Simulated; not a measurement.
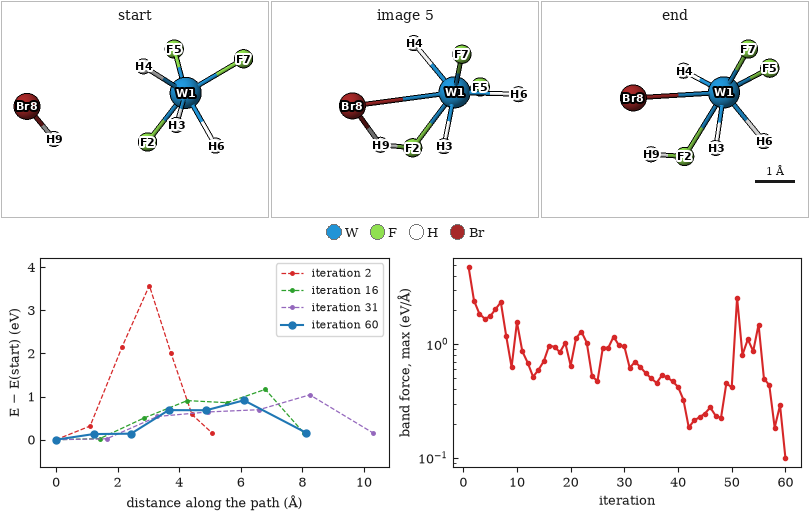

A search for the minimum-energy path of WH4BrF3, made up at the start of WH3F3 and HBr by the nudged elastic band. Images are numbered from 0 (start) to 6 (end). The plot follows the band through its iterations. The picture is a ball-and-stick view, seen from a free direction.

Theory: RKS r2SCAN/def2-SVP. Settings: 5 movable images; climbing image; force threshold 0.03 eV/Å; iteration limit 60; starting path through a guess of the saddle point.

> How did the profile develop, and is the result final?

The result isn't final. The band hadn't converged when the run stopped after 60 iterations. The largest component of the band force went from 4.8 to 0.1 eV/Å. The barrier read from it is provisional, though the highest image hardly moved in the last two iterations. The first iteration put the highest image at 5.06 eV. The highest point, image 5, lies 0.91 eV above the start and 0.75 eV above the end; the end is at +0.16 eV relative to the start.

Limits of the set-up: the start holds two separate molecules, 2.4 Å apart at their closest, whose relative position is a soft coordinate and is computed without a dispersion correction.

Cost: 18 min on 4 threads of Arm Neoverse V2, with other jobs on the host, peak memory 0.33 GiB.
